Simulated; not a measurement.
## SiNH₅: molecular dynamics (part 1 of 2)

- system: SiNH₅
- method: RKS PBE/cc-pVDZ

It belongs to a series of runs on one base structure; here: dynamics from the last frame of an earlier run. Figures and captions count atoms from 1; the log counts them from 0 in places.

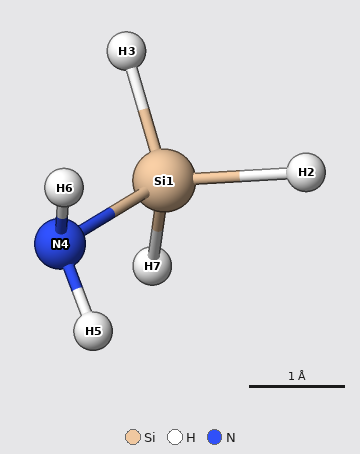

**Figure 1.** The starting structure (ball-and-stick view, seen at an oblique angle; atoms are numbered from 1 in the order of the input). Bond lengths as drawn: H–N 1.02 to 1.04 Å, H–Si 1.44 to 1.60 Å and N–Si 1.77 Å.

### Input
```yaml
crystal:
  periodic: [false, false, false]
  atoms:
    - { symbol: Si, position_ang: [-0.026512, 0.048468, -0.03859] }
    - { symbol: H, position_ang: [-0.067829, 0.067143, 1.504774] }
    - { symbol: H, position_ang: [1.371371, 0.106379, -0.365749] }
    - { symbol: "N", position_ang: [-0.804806, 1.407064, -0.867518] }
    - { symbol: H, position_ang: [-1.771727, 1.483951, -0.53733] }
    - { symbol: H, position_ang: [-0.34295, 2.292564, -0.578698] }
    - { symbol: H, position_ang: [-0.722918, -1.296837, -0.542206] }
basis:
  gaussian: { orbitals: cc-pVDZ }
hamiltonian:
  xc: pbe
md:
  timestep: 0.5
  n_steps: 150
  ensemble: nve
  temperature: 2000.0
  initial_velocities: maxwell_boltzmann
  seed: 131622
```

Launched with:
```bash
dft run input.yaml --threads 1 --pin off --max-ram 2048MiB --backend cpu --events-out ev --progress --plain --runs-dir out
```

### The program's output
```
Engine: dft, aarch64-unknown-linux-gnu
Functional definition: PBE
  parameter kappa = 0.804
  parameter beta = 0.06672455060314922
  exchange = pbe_x(kappa = kappa, mu = beta*pi^2/3)
  correlation = pbe_c(beta = beta)
726 factors; their error is unknown
mean field evaluation 1: about -9436.2045 eV, gradient 5.7e1 eV
mean field evaluation 2: about -9409.2891 eV, gradient 1.1e2 eV
mean field evaluation 4: about -9442.8380 eV, gradient 2.9e0 eV
mean field evaluation 8: about -9442.8731 eV, gradient 2.3e-2 eV
mean field evaluation 16: about -9442.8567 eV, gradient 6.4e-5 eV
mean field -9442.85667410 eV, -347.0185821749 hartree, gradient 6.4e-5 eV, S^2 0.000000; 0 other end points of the search recorded, 0 dependent functions left out
the calculation of the forces begins
reference -9442.85670735 eV, -347.0185833971 hartree; 13, 13 occupied and 44, 44 virtual orbitals, 726 factors
md step     0: t =     0.00 fs  T =  2000.0 K  F+E_penalty+E_count = -9442.85667410 eV  E_kin = 1.292600 eV  conserved = -9441.56407411 eV  (23 SCF iters)
these checks for a lower state are left out or cut short: starts, cluster_reference, orbital_swaps, neighbouring_geometries, increment
726 factors; their error is unknown
mean field -9442.82855232 eV, -347.0175487187 hartree, gradient 2.2e-5 eV, S^2 0.000000; 0 other end points of the search recorded, 0 dependent functions left out
the calculation of the forces begins
reference -9442.82858559 eV, -347.0175499412 hartree; 13, 13 occupied and 44, 44 virtual orbitals, 726 factors
md step     1: t =     0.50 fs  T =  1958.2 K  F+E_penalty+E_count = -9442.82855232 eV  E_kin = 1.265556 eV  conserved = -9441.56299651 eV  (26 SCF iters)
[... from here on the SCF iterations and repeated set-up lines of each step are left out, up to the last step ...]
md step     2: t =     1.00 fs  T =  1821.2 K  F+E_penalty+E_count = -9442.73838061 eV  E_kin = 1.177031 eV  conserved = -9441.56134965 eV  (26 SCF iters)
md step     3: t =     1.50 fs  T =  1624.0 K  F+E_penalty+E_count = -9442.60927938 eV  E_kin = 1.049613 eV  conserved = -9441.55966649 eV  (26 SCF iters)
md step     4: t =     2.00 fs  T =  1404.5 K  F+E_penalty+E_count = -9442.46596048 eV  E_kin = 0.907724 eV  conserved = -9441.55823695 eV  (27 SCF iters)
md step     5: t =     2.50 fs  T =  1195.6 K  F+E_penalty+E_count = -9442.32991434 eV  E_kin = 0.772737 eV  conserved = -9441.55717730 eV  (28 SCF iters)
md step     6: t =     3.00 fs  T =  1022.3 K  F+E_penalty+E_count = -9442.21725327 eV  E_kin = 0.660736 eV  conserved = -9441.55651768 eV  (27 SCF iters)
md step     7: t =     3.50 fs  T =   900.1 K  F+E_penalty+E_count = -9442.13798239 eV  E_kin = 0.581722 eV  conserved = -9441.55626009 eV  (28 SCF iters)
md step     8: t =     4.00 fs  T =   834.6 K  F+E_penalty+E_count = -9442.09582576 eV  E_kin = 0.539422 eV  conserved = -9441.55640333 eV  (27 SCF iters)
md step     9: t =     4.50 fs  T =   822.1 K  F+E_penalty+E_count = -9442.08824639 eV  E_kin = 0.531313 eV  conserved = -9441.55693326 eV  (27 SCF iters)
md step    10: t =     5.00 fs  T =   849.5 K  F+E_penalty+E_count = -9442.10679800 eV  E_kin = 0.549015 eV  conserved = -9441.55778290 eV  (27 SCF iters)
md step    11: t =     5.50 fs  T =   896.9 K  F+E_penalty+E_count = -9442.13841790 eV  E_kin = 0.579654 eV  conserved = -9441.55876379 eV  (27 SCF iters)
md step    12: t =     6.00 fs  T =   942.5 K  F+E_penalty+E_count = -9442.16862846 eV  E_kin = 0.609116 eV  conserved = -9441.55951274 eV  (27 SCF iters)
md step    13: t =     6.50 fs  T =   971.1 K  F+E_penalty+E_count = -9442.18722445 eV  E_kin = 0.627650 eV  conserved = -9441.55957406 eV  (26 SCF iters)
md step    14: t =     7.00 fs  T =   984.2 K  F+E_penalty+E_count = -9442.19485410 eV  E_kin = 0.636094 eV  conserved = -9441.55875998 eV  (26 SCF iters)
md step    15: t =     7.50 fs  T =  1001.7 K  F+E_penalty+E_count = -9442.20504793 eV  E_kin = 0.647421 eV  conserved = -9441.55762679 eV  (27 SCF iters)
md step    16: t =     8.00 fs  T =  1049.1 K  F+E_penalty+E_count = -9442.23540282 eV  E_kin = 0.678055 eV  conserved = -9441.55734754 eV  (27 SCF iters)
md step    17: t =     8.50 fs  T =  1132.7 K  F+E_penalty+E_count = -9442.29066161 eV  E_kin = 0.732055 eV  conserved = -9441.55860660 eV  (24 SCF iters)
md step    18: t =     9.00 fs  T =  1226.1 K  F+E_penalty+E_count = -9442.35319955 eV  E_kin = 0.792458 eV  conserved = -9441.56074137 eV  (26 SCF iters)
md step    19: t =     9.50 fs  T =  1284.3 K  F+E_penalty+E_count = -9442.39243464 eV  E_kin = 0.830042 eV  conserved = -9441.56239265 eV  (25 SCF iters)
md step    20: t =    10.00 fs  T =  1271.4 K  F+E_penalty+E_count = -9442.38445217 eV  E_kin = 0.821712 eV  conserved = -9441.56274032 eV  (25 SCF iters)
md step    21: t =    10.50 fs  T =  1180.1 K  F+E_penalty+E_count = -9442.32460254 eV  E_kin = 0.762712 eV  conserved = -9441.56189022 eV  (26 SCF iters)
md step    22: t =    11.00 fs  T =  1030.9 K  F+E_penalty+E_count = -9442.22671642 eV  E_kin = 0.666255 eV  conserved = -9441.56046155 eV  (26 SCF iters)
md step    23: t =    11.50 fs  T =   859.0 K  F+E_penalty+E_count = -9442.11421157 eV  E_kin = 0.555153 eV  conserved = -9441.55905899 eV  (27 SCF iters)
md step    24: t =    12.00 fs  T =   700.9 K  F+E_penalty+E_count = -9442.01090695 eV  E_kin = 0.452962 eV  conserved = -9441.55794542 eV  (27 SCF iters)
md step    25: t =    12.50 fs  T =   587.1 K  F+E_penalty+E_count = -9441.93648157 eV  E_kin = 0.379422 eV  conserved = -9441.55705990 eV  (27 SCF iters)
md step    26: t =    13.00 fs  T =   541.7 K  F+E_penalty+E_count = -9441.90645152 eV  E_kin = 0.350103 eV  conserved = -9441.55634876 eV  (27 SCF iters)
md step    27: t =    13.50 fs  T =   581.9 K  F+E_penalty+E_count = -9441.93217489 eV  E_kin = 0.376110 eV  conserved = -9441.55606470 eV  (27 SCF iters)
md step    28: t =    14.00 fs  T =   712.2 K  F+E_penalty+E_count = -9442.01695546 eV  E_kin = 0.460315 eV  conserved = -9441.55664020 eV  (27 SCF iters)
md step    29: t =    14.50 fs  T =   915.8 K  F+E_penalty+E_count = -9442.15011095 eV  E_kin = 0.591886 eV  conserved = -9441.55822509 eV  (27 SCF iters)
md step    30: t =    15.00 fs  T =  1152.5 K  F+E_penalty+E_count = -9442.30530511 eV  E_kin = 0.744879 eV  conserved = -9441.56042615 eV  (26 SCF iters)
md step    31: t =    15.50 fs  T =  1368.1 K  F+E_penalty+E_count = -9442.44670263 eV  E_kin = 0.884185 eV  conserved = -9441.56251791 eV  (25 SCF iters)
md step    32: t =    16.00 fs  T =  1510.7 K  F+E_penalty+E_count = -9442.54015408 eV  E_kin = 0.976359 eV  conserved = -9441.56379486 eV  (25 SCF iters)
md step    33: t =    16.50 fs  T =  1548.2 K  F+E_penalty+E_count = -9442.56435937 eV  E_kin = 1.000614 eV  conserved = -9441.56374534 eV  (24 SCF iters)
md step    34: t =    17.00 fs  T =  1480.3 K  F+E_penalty+E_count = -9442.51893379 eV  E_kin = 0.956745 eV  conserved = -9441.56218927 eV  (24 SCF iters)
md step    35: t =    17.50 fs  T =  1341.7 K  F+E_penalty+E_count = -9442.42672975 eV  E_kin = 0.867129 eV  conserved = -9441.55960038 eV  (24 SCF iters)
md step    36: t =    18.00 fs  T =  1189.3 K  F+E_penalty+E_count = -9442.32586907 eV  E_kin = 0.768615 eV  conserved = -9441.55725360 eV  (24 SCF iters)
md step    37: t =    18.50 fs  T =  1074.0 K  F+E_penalty+E_count = -9442.25057330 eV  E_kin = 0.694139 eV  conserved = -9441.55643472 eV  (26 SCF iters)
md step    38: t =    19.00 fs  T =  1014.1 K  F+E_penalty+E_count = -9442.21264523 eV  E_kin = 0.655429 eV  conserved = -9441.55721665 eV  (27 SCF iters)
md step    39: t =    19.50 fs  T =   993.0 K  F+E_penalty+E_count = -9442.20023293 eV  E_kin = 0.641753 eV  conserved = -9441.55847994 eV  (26 SCF iters)
md step    40: t =    20.00 fs  T =   981.6 K  F+E_penalty+E_count = -9442.19359641 eV  E_kin = 0.634438 eV  conserved = -9441.55915831 eV  (27 SCF iters)
md step    41: t =    20.50 fs  T =   962.3 K  F+E_penalty+E_count = -9442.18096619 eV  E_kin = 0.621959 eV  conserved = -9441.55900684 eV  (27 SCF iters)
md step    42: t =    21.00 fs  T =   935.7 K  F+E_penalty+E_count = -9442.16308093 eV  E_kin = 0.604723 eV  conserved = -9441.55835821 eV  (27 SCF iters)
md step    43: t =    21.50 fs  T =   914.8 K  F+E_penalty+E_count = -9442.14887927 eV  E_kin = 0.591250 eV  conserved = -9441.55762932 eV  (26 SCF iters)
md step    44: t =    22.00 fs  T =   916.3 K  F+E_penalty+E_count = -9442.14927992 eV  E_kin = 0.592187 eV  conserved = -9441.55709256 eV  (27 SCF iters)
md step    45: t =    22.50 fs  T =   953.0 K  F+E_penalty+E_count = -9442.17277279 eV  E_kin = 0.615897 eV  conserved = -9441.55687618 eV  (28 SCF iters)
md step    46: t =    23.00 fs  T =  1030.7 K  F+E_penalty+E_count = -9442.22315706 eV  E_kin = 0.666127 eV  conserved = -9441.55703029 eV  (28 SCF iters)
md step    47: t =    23.50 fs  T =  1146.5 K  F+E_penalty+E_count = -9442.29858608 eV  E_kin = 0.741012 eV  conserved = -9441.55757395 eV  (28 SCF iters)
md step    48: t =    24.00 fs  T =  1288.5 K  F+E_penalty+E_count = -9442.39124887 eV  E_kin = 0.832747 eV  conserved = -9441.55850181 eV  (26 SCF iters)
md step    49: t =    24.50 fs  T =  1435.6 K  F+E_penalty+E_count = -9442.48756462 eV  E_kin = 0.927805 eV  conserved = -9441.55975949 eV  (26 SCF iters)
md step    50: t =    25.00 fs  T =  1559.7 K  F+E_penalty+E_count = -9442.56925866 eV  E_kin = 1.008063 eV  conserved = -9441.56119551 eV  (26 SCF iters)
md step    51: t =    25.50 fs  T =  1630.1 K  F+E_penalty+E_count = -9442.61603007 eV  E_kin = 1.053529 eV  conserved = -9441.56250078 eV  (25 SCF iters)
md step    52: t =    26.00 fs  T =  1620.7 K  F+E_penalty+E_count = -9442.61063086 eV  E_kin = 1.047451 eV  conserved = -9441.56317995 eV  (25 SCF iters)
md step    53: t =    26.50 fs  T =  1522.3 K  F+E_penalty+E_count = -9442.54655730 eV  E_kin = 0.983891 eV  conserved = -9441.56266623 eV  (24 SCF iters)
md step    54: t =    27.00 fs  T =  1354.5 K  F+E_penalty+E_count = -9442.43617777 eV  E_kin = 0.875433 eV  conserved = -9441.56074450 eV  (24 SCF iters)
md step    55: t =    27.50 fs  T =  1167.6 K  F+E_penalty+E_count = -9442.31277198 eV  E_kin = 0.754616 eV  conserved = -9441.55815632 eV  (24 SCF iters)
md step    56: t =    28.00 fs  T =  1024.0 K  F+E_penalty+E_count = -9442.21832970 eV  E_kin = 0.661801 eV  conserved = -9441.55652845 eV  (25 SCF iters)
md step    57: t =    28.50 fs  T =   963.3 K  F+E_penalty+E_count = -9442.17953530 eV  E_kin = 0.622609 eV  conserved = -9441.55692582 eV  (25 SCF iters)
md step    58: t =    29.00 fs  T =   980.8 K  F+E_penalty+E_count = -9442.19250564 eV  E_kin = 0.633920 eV  conserved = -9441.55858518 eV  (25 SCF iters)
md step    59: t =    29.50 fs  T =  1041.6 K  F+E_penalty+E_count = -9442.23309241 eV  E_kin = 0.673198 eV  conserved = -9441.55989484 eV  (25 SCF iters)
md step    60: t =    30.00 fs  T =  1113.2 K  F+E_penalty+E_count = -9442.27969186 eV  E_kin = 0.719473 eV  conserved = -9441.56021870 eV  (25 SCF iters)
md step    61: t =    30.50 fs  T =  1181.5 K  F+E_penalty+E_count = -9442.32367784 eV  E_kin = 0.763601 eV  conserved = -9441.56007671 eV  (25 SCF iters)
md step    62: t =    31.00 fs  T =  1243.2 K  F+E_penalty+E_count = -9442.36353826 eV  E_kin = 0.803454 eV  conserved = -9441.56008440 eV  (25 SCF iters)
md step    63: t =    31.50 fs  T =  1293.8 K  F+E_penalty+E_count = -9442.39651218 eV  E_kin = 0.836207 eV  conserved = -9441.56030539 eV  (25 SCF iters)
md step    64: t =    32.00 fs  T =  1325.7 K  F+E_penalty+E_count = -9442.41726802 eV  E_kin = 0.856824 eV  conserved = -9441.56044354 eV  (25 SCF iters)
md step    65: t =    32.50 fs  T =  1332.9 K  F+E_penalty+E_count = -9442.42174466 eV  E_kin = 0.861468 eV  conserved = -9441.56027620 eV  (25 SCF iters)
md step    66: t =    33.00 fs  T =  1315.9 K  F+E_penalty+E_count = -9442.41028179 eV  E_kin = 0.850437 eV  conserved = -9441.55984442 eV  (25 SCF iters)
md step    67: t =    33.50 fs  T =  1280.8 K  F+E_penalty+E_count = -9442.38713922 eV  E_kin = 0.827761 eV  conserved = -9441.55937809 eV  (25 SCF iters)
md step    68: t =    34.00 fs  T =  1234.9 K  F+E_penalty+E_count = -9442.35724460 eV  E_kin = 0.798103 eV  conserved = -9441.55914192 eV  (25 SCF iters)
md step    69: t =    34.50 fs  T =  1180.8 K  F+E_penalty+E_count = -9442.32242290 eV  E_kin = 0.763126 eV  conserved = -9441.55929652 eV  (25 SCF iters)
md step    70: t =    35.00 fs  T =  1113.3 K  F+E_penalty+E_count = -9442.27928086 eV  E_kin = 0.719508 eV  conserved = -9441.55977323 eV  (25 SCF iters)
md step    71: t =    35.50 fs  T =  1021.9 K  F+E_penalty+E_count = -9442.22065618 eV  E_kin = 0.660480 eV  conserved = -9441.56017630 eV  (25 SCF iters)
md step    72: t =    36.00 fs  T =   900.6 K  F+E_penalty+E_count = -9442.14189539 eV  E_kin = 0.582056 eV  conserved = -9441.55983988 eV  (26 SCF iters)
md step    73: t =    36.50 fs  T =   761.6 K  F+E_penalty+E_count = -9442.05052386 eV  E_kin = 0.492226 eV  conserved = -9441.55829810 eV  (26 SCF iters)
md step    74: t =    37.00 fs  T =   643.4 K  F+E_penalty+E_count = -9441.97189459 eV  E_kin = 0.415804 eV  conserved = -9441.55609021 eV  (26 SCF iters)
md step    75: t =    37.50 fs  T =   595.7 K  F+E_penalty+E_count = -9441.93984159 eV  E_kin = 0.385004 eV  conserved = -9441.55483808 eV  (24 SCF iters)
md step    76: t =    38.00 fs  T =   645.5 K  F+E_penalty+E_count = -9441.97289769 eV  E_kin = 0.417202 eV  conserved = -9441.55569578 eV  (26 SCF iters)
md step    77: t =    38.50 fs  T =   773.9 K  F+E_penalty+E_count = -9442.05808457 eV  E_kin = 0.500145 eV  conserved = -9441.55793974 eV  (25 SCF iters)
md step    78: t =    39.00 fs  T =   930.1 K  F+E_penalty+E_count = -9442.16104931 eV  E_kin = 0.601134 eV  conserved = -9441.55991540 eV  (25 SCF iters)
md step    79: t =    39.50 fs  T =  1066.5 K  F+E_penalty+E_count = -9442.25003875 eV  E_kin = 0.689258 eV  conserved = -9441.56078046 eV  (25 SCF iters)
md step    80: t =    40.00 fs  T =  1158.6 K  F+E_penalty+E_count = -9442.30954874 eV  E_kin = 0.748797 eV  conserved = -9441.56075197 eV  (26 SCF iters)
md step    81: t =    40.50 fs  T =  1204.1 K  F+E_penalty+E_count = -9442.33857440 eV  E_kin = 0.778224 eV  conserved = -9441.56035021 eV  (25 SCF iters)
md step    82: t =    41.00 fs  T =  1212.2 K  F+E_penalty+E_count = -9442.34333798 eV  E_kin = 0.783459 eV  conserved = -9441.55987914 eV  (25 SCF iters)
md step    83: t =    41.50 fs  T =  1196.0 K  F+E_penalty+E_count = -9442.33238869 eV  E_kin = 0.772999 eV  conserved = -9441.55938997 eV  (25 SCF iters)
md step    84: t =    42.00 fs  T =  1170.3 K  F+E_penalty+E_count = -9442.31523294 eV  E_kin = 0.756386 eV  conserved = -9441.55884733 eV  (25 SCF iters)
md step    85: t =    42.50 fs  T =  1151.2 K  F+E_penalty+E_count = -9442.30230508 eV  E_kin = 0.744002 eV  conserved = -9441.55830266 eV  (25 SCF iters)
md step    86: t =    43.00 fs  T =  1153.9 K  F+E_penalty+E_count = -9442.30375469 eV  E_kin = 0.745756 eV  conserved = -9441.55799881 eV  (25 SCF iters)
md step    87: t =    43.50 fs  T =  1187.2 K  F+E_penalty+E_count = -9442.32561716 eV  E_kin = 0.767300 eV  conserved = -9441.55831730 eV  (25 SCF iters)
md step    88: t =    44.00 fs  T =  1245.3 K  F+E_penalty+E_count = -9442.36432571 eV  E_kin = 0.804819 eV  conserved = -9441.55950704 eV  (25 SCF iters)
md step    89: t =    44.50 fs  T =  1303.2 K  F+E_penalty+E_count = -9442.40359807 eV  E_kin = 0.842290 eV  conserved = -9441.56130782 eV  (25 SCF iters)
md step    90: t =    45.00 fs  T =  1324.8 K  F+E_penalty+E_count = -9442.41897755 eV  E_kin = 0.856194 eV  conserved = -9441.56278403 eV  (25 SCF iters)
md step    91: t =    45.50 fs  T =  1283.0 K  F+E_penalty+E_count = -9442.39193731 eV  E_kin = 0.829223 eV  conserved = -9441.56271441 eV  (25 SCF iters)
md step    92: t =    46.00 fs  T =  1186.0 K  F+E_penalty+E_count = -9442.32716107 eV  E_kin = 0.766543 eV  conserved = -9441.56061796 eV  (25 SCF iters)
md step    93: t =    46.50 fs  T =  1083.7 K  F+E_penalty+E_count = -9442.25804818 eV  E_kin = 0.700376 eV  conserved = -9441.55767173 eV  (25 SCF iters)
md step    94: t =    47.00 fs  T =  1040.4 K  F+E_penalty+E_count = -9442.22848034 eV  E_kin = 0.672394 eV  conserved = -9441.55608652 eV  (25 SCF iters)
md step    95: t =    47.50 fs  T =  1089.4 K  F+E_penalty+E_count = -9442.26102293 eV  E_kin = 0.704058 eV  conserved = -9441.55696495 eV  (24 SCF iters)
md step    96: t =    48.00 fs  T =  1209.8 K  F+E_penalty+E_count = -9442.34119963 eV  E_kin = 0.781888 eV  conserved = -9441.55931149 eV  (25 SCF iters)
md step    97: t =    48.50 fs  T =  1346.0 K  F+E_penalty+E_count = -9442.43137743 eV  E_kin = 0.869951 eV  conserved = -9441.56142674 eV  (25 SCF iters)
md step    98: t =    49.00 fs  T =  1444.2 K  F+E_penalty+E_count = -9442.49577639 eV  E_kin = 0.933358 eV  conserved = -9441.56241835 eV  (25 SCF iters)
md step    99: t =    49.50 fs  T =  1474.0 K  F+E_penalty+E_count = -9442.51497773 eV  E_kin = 0.952678 eV  conserved = -9441.56229945 eV  (25 SCF iters)
md step   100: t =    50.00 fs  T =  1432.1 K  F+E_penalty+E_count = -9442.48699035 eV  E_kin = 0.925552 eV  conserved = -9441.56143843 eV  (25 SCF iters)
md step   101: t =    50.50 fs  T =  1333.7 K  F+E_penalty+E_count = -9442.42216759 eV  E_kin = 0.861954 eV  conserved = -9441.56021395 eV  (25 SCF iters)
md step   102: t =    51.00 fs  T =  1204.5 K  F+E_penalty+E_count = -9442.33738359 eV  E_kin = 0.778452 eV  conserved = -9441.55893173 eV  (25 SCF iters)
md step   103: t =    51.50 fs  T =  1072.7 K  F+E_penalty+E_count = -9442.25109826 eV  E_kin = 0.693265 eV  conserved = -9441.55783294 eV  (26 SCF iters)
md step   104: t =    52.00 fs  T =   962.9 K  F+E_penalty+E_count = -9442.17941111 eV  E_kin = 0.622318 eV  conserved = -9441.55709312 eV  (26 SCF iters)
md step   105: t =    52.50 fs  T =   891.8 K  F+E_penalty+E_count = -9442.13315749 eV  E_kin = 0.576339 eV  conserved = -9441.55681819 eV  (25 SCF iters)
md step   106: t =    53.00 fs  T =   865.1 K  F+E_penalty+E_count = -9442.11615224 eV  E_kin = 0.559112 eV  conserved = -9441.55704008 eV  (26 SCF iters)
md step   107: t =    53.50 fs  T =   877.3 K  F+E_penalty+E_count = -9442.12471169 eV  E_kin = 0.567020 eV  conserved = -9441.55769202 eV  (27 SCF iters)
md step   108: t =    54.00 fs  T =   913.4 K  F+E_penalty+E_count = -9442.14886369 eV  E_kin = 0.590307 eV  conserved = -9441.55855626 eV  (27 SCF iters)
md step   109: t =    54.50 fs  T =   954.2 K  F+E_penalty+E_count = -9442.17594042 eV  E_kin = 0.616706 eV  conserved = -9441.55923450 eV  (27 SCF iters)
md step   110: t =    55.00 fs  T =   986.4 K  F+E_penalty+E_count = -9442.19674794 eV  E_kin = 0.637483 eV  conserved = -9441.55926475 eV  (27 SCF iters)
md step   111: t =    55.50 fs  T =  1011.4 K  F+E_penalty+E_count = -9442.21218611 eV  E_kin = 0.653679 eV  conserved = -9441.55850686 eV  (27 SCF iters)
md step   112: t =    56.00 fs  T =  1047.6 K  F+E_penalty+E_count = -9442.23459977 eV  E_kin = 0.677045 eV  conserved = -9441.55755448 eV  (27 SCF iters)
md step   113: t =    56.50 fs  T =  1115.7 K  F+E_penalty+E_count = -9442.27856917 eV  E_kin = 0.721101 eV  conserved = -9441.55746859 eV  (27 SCF iters)
md step   114: t =    57.00 fs  T =  1217.8 K  F+E_penalty+E_count = -9442.34574334 eV  E_kin = 0.787049 eV  conserved = -9441.55869453 eV  (25 SCF iters)
md step   115: t =    57.50 fs  T =  1328.0 K  F+E_penalty+E_count = -9442.41874842 eV  E_kin = 0.858267 eV  conserved = -9441.56048155 eV  (26 SCF iters)
```

The PBE/cc-pVDZ dynamics run behind this (7 atoms in its input) needed 2.9 min (wall time) on one thread of Arm Neoverse V1, with a peak memory of 0.095 GiB. The host was shared with other jobs. The program was a development build.
